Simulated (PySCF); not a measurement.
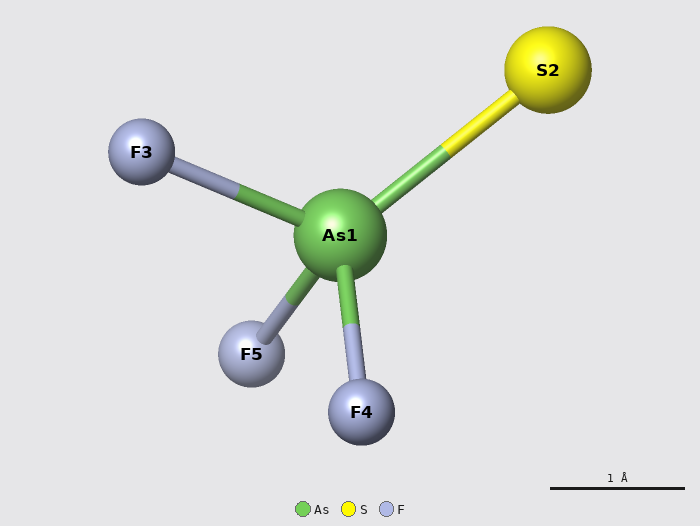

The atoms are numbered. The geometry was computed by an optimisation with PBE/def2-SVP.

> How are the neighbours of atom 1 arranged?

As1 has 4 neighbours (S2 at 2.01, F3 at 1.73, F4 at 1.73, F5 at 1.73 Å); the arrangement is tetrahedral.

The run behind this (5 atoms in its input) took 32 s of wall time on 4 threads (processor not recorded).
